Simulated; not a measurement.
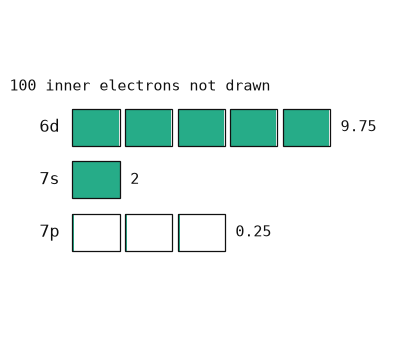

Figure 1. The outer shells as the input fills them: a box for each of the 2l + 1 orbitals, shaded by the share of the shell that is filled, with the electron count at the right.

**Cn: atomic calculation**

- system: the neutral copernicium atom in the configuration [Rn] 5f14 6d9.75 7s2 7p0.25 (6d: 5 up, 4.75 down, 7p: 0.25 up, 0 down).
- method: scalar-relativistic Kohn-Sham, BLYP, spin-polarised, spherical densities, finite nucleus (the in-house radial solver)

## The program's output
```
1s      1   1.0000       -7061.79332216
2s      1   1.0000       -1437.39064404
2p      1   3.0000       -1080.12819889
3s      1   1.0000        -384.98789070
3p      1   3.0000        -289.68180009
3d      1   5.0000        -231.74774754
4s      1   1.0000        -109.72713569
4p      1   3.0000         -78.89316384
4d      1   5.0000         -56.85585217
4f      1   7.0000         -36.39230183
5s      1   1.0000         -28.29689276
5p      1   3.0000         -18.03875979
5d      1   5.0000         -10.02484702
5f      1   7.0000          -2.70227440
6s      1   1.0000          -5.02570190
6p      1   3.0000          -2.28650906
6d      1   5.0000          -0.32981905
7s      1   1.0000          -0.36616317
7p      1   0.2500          -0.04905998
1s      2   1.0000       -7061.79329495
2s      2   1.0000       -1437.39030856
2p      2   3.0000       -1080.12787201
3s      2   1.0000        -384.98773517
3p      2   3.0000        -289.68164363
3d      2   5.0000        -231.74749092
4s      2   1.0000        -109.72682570
4p      2   3.0000         -78.89289092
4d      2   5.0000         -56.85553050
4f      2   7.0000         -36.39199138
5s      2   1.0000         -28.29618138
5p      2   3.0000         -18.03812793
5d      2   5.0000         -10.02421690
5f      2   7.0000          -2.70117939
6s      2   1.0000          -5.02336335
6p      2   3.0000          -2.28238672
6d      2   4.7500          -0.32450074
7s      2   1.0000          -0.36107345
7p      2   0.0000          -0.04601084
Etot -46910.66184946808
Ekin 62075.068826573144
Encl -125015.68914647875
Eh 16714.166214205045
Exc -684.2077437675237
err 1.4317746953266426e-08
it 15
```

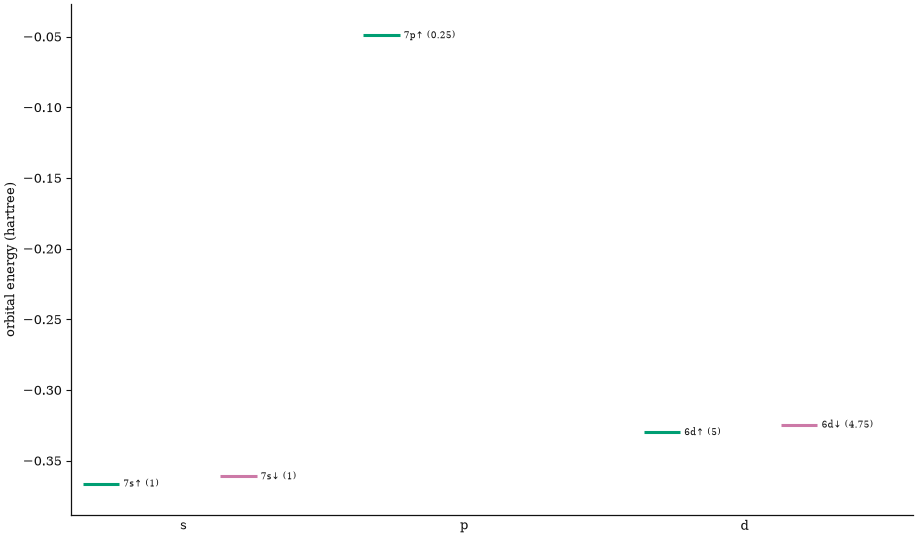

Figure 2. The outer levels are drawn by angular momentum (occupations in brackets, up spins at the left of each column and down spins at the right). The highest occupied level is 7p up at −0.0491 hartree. From the top down the occupied levels run 7p up (−0.0491 hartree), 6d down (−0.325 hartree), 6d up (−0.330 hartree), 7s down (−0.361 hartree), 7s up (−0.366 hartree). The largest exchange splitting (down less up) among the shells drawn in both spins is that of 6d, 0.00532 hartree.

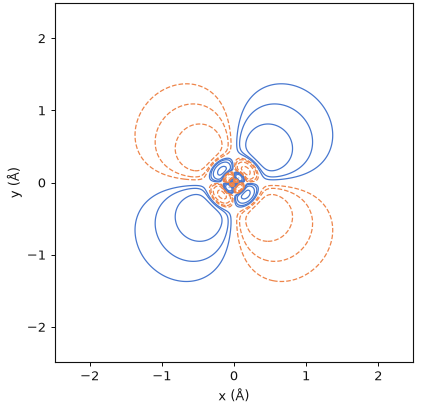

Figure 3. One occupied orbital of down spin is shown. In the xy plane through the nucleus, contours of ψ are drawn, solid for positive and dashed for negative values, each about twice the one before. (1 bohr = 0.529 Å.) The radial function comes from the spherical calculation and is multiplied by a real spherical harmonic; the overall sign is chosen so that the largest lobe of P(r) is positive; at the scalar-relativistic level it is the large component. It is 6d(xy) of down spin. It has the nodal planes xz and yz and 3 radial nodes, at r = 0.118, 0.301 and 0.708 bohr. The outermost maximum of P² lies at 1.39 bohr, ⟨r⟩ = 1.74 bohr, 90 % of the charge lies within 2.66 bohr, and the eigenvalue is −8.83 eV, with 4.75 electrons in the shell for this spin.

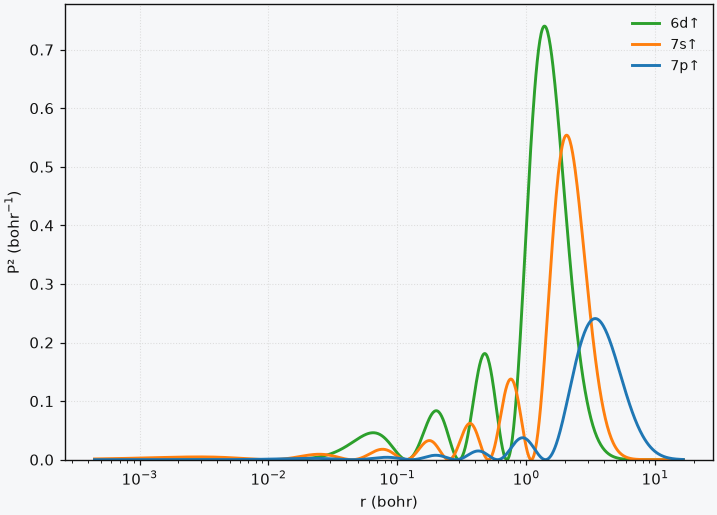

Figure 4. The radial probability densities P² of 7p up, 7s up and 6d up. 6d up: outer maximum at 1.39 bohr, ⟨r⟩ = 1.74 bohr, 3 nodes, eigenvalue −8.97 eV; 7s up: outer maximum at 2.06 bohr, ⟨r⟩ = 2.44 bohr, 6 nodes, eigenvalue −9.96 eV; 7p up: outer maximum at 3.44 bohr, ⟨r⟩ = 4.68 bohr, 5 nodes, eigenvalue −1.33 eV.

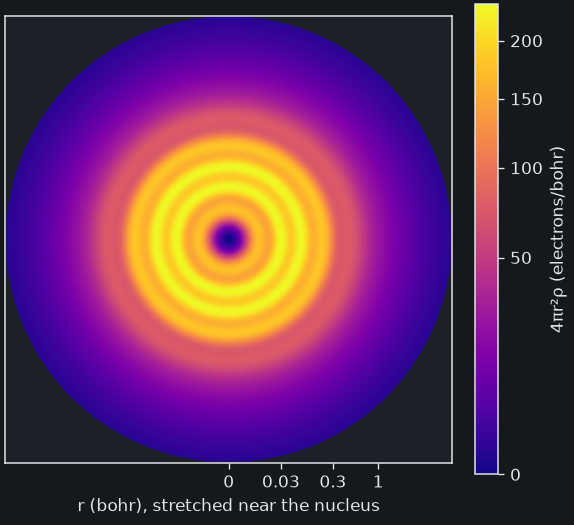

Figure 5. The radial density 4πr²ρ as a disc about the nucleus, with the radius drawn as r to the power 0.3. There are 5 maxima, at r = 0.00521, 0.0310, 0.0907, 0.213 and 0.491 bohr, parted by minima at 0.0122, 0.0552, 0.155 and 0.405 bohr, inside which lie 1.8, 10.5, 30.4 and 62.8 electrons. The outermost maximum rises little above the minimum before it. The configuration has 7 principal shells, so not every shell has a maximum of its own.

## Input file
```
Z 112
configuration [Rn] 5f14 6d9.75 7s2 7p0.25
relativity scalar-relativistic
functional b88,lyp
spin polarised
nucleus finite rms 6.0716 fm
c 137.035999084
```

Energies in input and log are in hartree, lengths in bohr (the nuclear radius in fm).

## Results in brief

```tsv
quantity	value
outcome	converged
total energy	−46910.6618 hartree
kinetic energy	62075.0688 hartree
electron–nucleus energy	−125015.6891 hartree
Hartree energy	16714.1662 hartree
exchange–correlation energy	−684.207744 hartree
radius at density 0.001 e/bohr³	4.38 bohr
SCF iterations	15
hardware	1 CPU thread, shared host
```

Run time: the run behind this needed 0.45 s (wall time) on one thread (processor not recorded).
